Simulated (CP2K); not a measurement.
# CH2FNOSn (SMILES O=C=[N][SnH2][F]): PM3

What is the vertical singlet–triplet gap of CH2FNOSn at PM3? 

The calculation is run with CP2K 2026.2.

2 further runs of the same task are left out: 2 set aside as unsound or not needed. Runs told in other sessions of the task aren't counted.

## 1. The molecule

CH2FNOSn has 7 atoms, charge 0, and is taken as a singlet. As SMILES, `O=C=[N][SnH2][F]`. The coordinates come from a PBE0-D4/def2-TZVP relaxation. This is one conformer, not always the lowest.

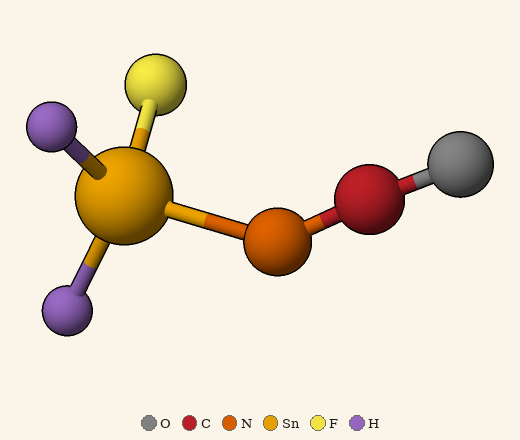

Viewed from a chosen angle; oxygen grey, carbon red, nitrogen orange, tin amber, fluorine yellow, hydrogen purple.

## 2. A single-point energy at PM3

File run.inp:

```
&GLOBAL
  PROJECT run
  RUN_TYPE ENERGY
  PRINT_LEVEL MEDIUM
&END
&FORCE_EVAL
  METHOD QS
  &DFT
    &QS
      METHOD PM3
      EPS_DEFAULT 1.0E-10
      &SE
        &COULOMB
          CUTOFF [angstrom] 50
          RC_RANGE [angstrom] 0
        &END
        &EXCHANGE
          CUTOFF [angstrom] 50
          RC_RANGE [angstrom] 0
        &END
      &END
    &END
    &POISSON
      PERIODIC NONE
      POISSON_SOLVER ANALYTIC
    &END
    &SCF
      SCF_GUESS ATOMIC
      EPS_SCF 1.0E-06
      MAX_SCF 80
      ADDED_MOS 4
      &DIAGONALIZATION
        ALGORITHM STANDARD
      &END
      &MIXING
        METHOD DIRECT_P_MIXING
        ALPHA 0.4
      &END
    &END
    &PRINT
      &MOMENTS
        PERIODIC F
        REFERENCE COM
        MAX_MOMENT 1
      &END
      &MO ON
        ENERGIES T
        OCCUPATION_NUMBERS T
        NDIGITS 6
        &EACH
          QS_SCF 0
        &END
        ADD_LAST NUMERIC
      &END
      &HIRSHFELD OFF
      &END
    &END
  &END
  &SUBSYS
    &CELL
      ABC 12.6 14.6 12.9
      PERIODIC NONE
    &END
    &COORD
      UNIT bohr
      O     -0.4189523    -5.4221912    -1.7604689
      C     -0.2296017    -3.6033298    -0.5363043
      N     -0.0394953    -1.8107356     0.8492429
      Sn     0.2974429     1.9494415     0.6018778
      F     -1.6574788     2.8534864    -2.3056548
      H     -1.1689846     3.2051645     3.1467719
      H      3.3330989     2.6994738    -0.0816362
    &END
    &TOPOLOGY
      &CENTER_COORDINATES
      &END
    &END
  &END
&END
```

Launch:

```bash
$ OMP_NUM_THREADS=1 cp2k.psmp -i run.inp -o run.out
```

Standard output:

```text
CP2K| version string:                                       CP2K version 2026.2
[...]
 GLOBAL| Method name                                                        CP2K
[...]
 GLOBAL| Run type                                                         ENERGY
[...]
                             - Atoms:                                          7
[...]
                             - Spherical basis functions:                     22
[...]
 Number of electrons:                                                         28
[...]
     1 P_Mix/Diag. 0.40E+00    0.0     0.78076347       -36.1774916713 -3.62E+01
[...]
    19 DIIS/Diag.  0.18E-06    0.0     0.00000044       -41.3904958806 -2.86E-12
  *** SCF run converged in    19 steps ***
  Core-core repulsion energy [eV]:                           1647.65350449186235
  Core Hamiltonian energy [eV]:                             -1876.68632655842657
  Two-electron integral energy [eV]:                        -1794.51969870732523
  Electronic energy [eV]:                                   -2773.94617591208907
  Total energy [eV]:                                        -1126.29267142022672
  Atomic reference energy [eV]:                              1124.09959475926803
  Heat of formation [kcal/mol]:                               -50.57355324599408
[...]
 SE_DIPOLE| Moment [Debye]         -1.46781392      -2.27080444      -1.72074026
 SE_DIPOLE| Derivative [a.u.]       0.00000000       0.00000000       0.00000000
 ENERGY| Total FORCE_EVAL ( QS ) energy [hartree]            -41.390495880600298
[...]
```

It took 0.8 s on 1 thread of AMD EPYC 9R45 (Zen 5), shared host; peak memory 0.19 GiB.

## 3. The triplet, same level

File calc.inp:

```
&GLOBAL
  PROJECT_NAME calc
  RUN_TYPE ENERGY
  PRINT_LEVEL MEDIUM
&END GLOBAL
&FORCE_EVAL
  METHOD QS
  &DFT
    CHARGE 0
    MULTIPLICITY 3
    SPIN_POLARIZED T
    # Quickstep
    &QS
      METHOD PM3
      EPS_DEFAULT 1.0E-10
      &SE
        &COULOMB
          CUTOFF [angstrom] 50
          RC_RANGE [angstrom] 0
        &END COULOMB
        &EXCHANGE
          CUTOFF [angstrom] 50
          RC_RANGE [angstrom] 0
        &END EXCHANGE
      &END SE
    &END QS
    # cluster boundary conditions
    &POISSON
      PERIODIC NONE
      POISSON_SOLVER ANALYTIC
    &END POISSON
    &SCF
      SCF_GUESS ATOMIC
      EPS_SCF 1.0E-06
      MAX_SCF 80
      ADDED_MOS 4
      &DIAGONALIZATION
        ALGORITHM STANDARD
      &END DIAGONALIZATION
      &MIXING
        METHOD DIRECT_P_MIXING
        ALPHA 0.4
      &END MIXING
    &END SCF
    # extra output
    &PRINT
      &MOMENTS
        PERIODIC F
        REFERENCE COM
        MAX_MOMENT 1
      &END MOMENTS
      &MO ON
        ENERGIES T
        OCCUPATION_NUMBERS T
        NDIGITS 6
        &EACH
          QS_SCF 0
        &END EACH
        ADD_LAST NUMERIC
      &END MO
      &HIRSHFELD OFF
      &END HIRSHFELD
    &END PRINT
  &END DFT
  # atoms, cell and kinds
  &SUBSYS
    &CELL
      ABC [angstrom] 12.6 14.6 12.9
      PERIODIC NONE
    &END CELL
    &COORD
      UNIT bohr
      O     -0.4189523    -5.4221912    -1.7604689
      C     -0.2296017    -3.6033298    -0.5363043
      N     -0.0394953    -1.8107356     0.8492429
      Sn     0.2974429     1.9494415     0.6018778
      F     -1.6574788     2.8534864    -2.3056548
      H     -1.1689846     3.2051645     3.1467719
      H      3.3330989     2.6994738    -0.0816362
    &END COORD
    &TOPOLOGY
      &CENTER_COORDINATES
      &END CENTER_COORDINATES
    &END TOPOLOGY
  &END SUBSYS
&END FORCE_EVAL
```

Launch:

```bash
$ OMP_NUM_THREADS=1 cp2k.psmp -i calc.inp > calc.out 2>&1
```

Standard output:

```text
CP2K| version string:                                       CP2K version 2026.2
[...]
 GLOBAL| Method name                                                        CP2K
[...]
 GLOBAL| Run type                                                         ENERGY
[...]
                             - Atoms:                                          7
[...]
                             - Spherical basis functions:                     22
[...]
 Number of electrons:                                                         15
[...]
     1 P_Mix/Diag. 0.40E+00    0.0     0.42495382       -36.1774916713 -3.62E+01
[...]
    41 DIIS/Diag.  0.64E-06    0.0     0.00000090       -41.3024207279 -1.26E-11
  *** SCF run converged in    41 steps ***
  Core-core repulsion energy [eV]:                           1647.65350449186235
  Core Hamiltonian energy [eV]:                             -1856.48159706450042
  Two-electron integral energy [eV]:                        -1830.13586412062273
  Electronic energy [eV]:                                   -2771.54952912481167
  Total energy [eV]:                                        -1123.89602463294909
  Atomic reference energy [eV]:                              1124.09959475926803
  Heat of formation [kcal/mol]:                                 4.69443900706119
[...]
 SE_DIPOLE| Moment [Debye]         -0.91068362       3.00648007      -1.03009687
 SE_DIPOLE| Derivative [a.u.]       0.00000000       0.00000000       0.00000000
 ENERGY| Total FORCE_EVAL ( QS ) energy [hartree]            -41.302420727939506
[...]
```

Run time: 0.84 s. Hardware: 1 thread of AMD EPYC 9R45 (Zen 5), shared host; peak memory 0.19 GiB.

## 4. Outcome

Level: PM3.

| quantity | value |
| --- | --- |
| singlet: total energy | -41.39050 Eh |
| singlet: dipole moment | 3.20 D |
| singlet: HOMO energy | -10.67 eV |
| singlet: LUMO energy | -1.74 eV |
| singlet: HOMO–LUMO gap | 8.94 eV |
| singlet: heat of formation | -50.6 kcal/mol |
| triplet: total energy | -41.30242 Eh |
| triplet: dipole moment | 3.31 D |
| triplet: HOMO energy (highest over α and β) | -8.04 eV |
| triplet: LUMO energy (lowest over α and β) | -3.81 eV |
| triplet: heat of formation | 4.7 kcal/mol |
| vertical energy of the triplet above the singlet | 2.397 eV |

What this shows: At this shape the triplet lies 2.40 eV (55 kcal/mol) above the singlet.
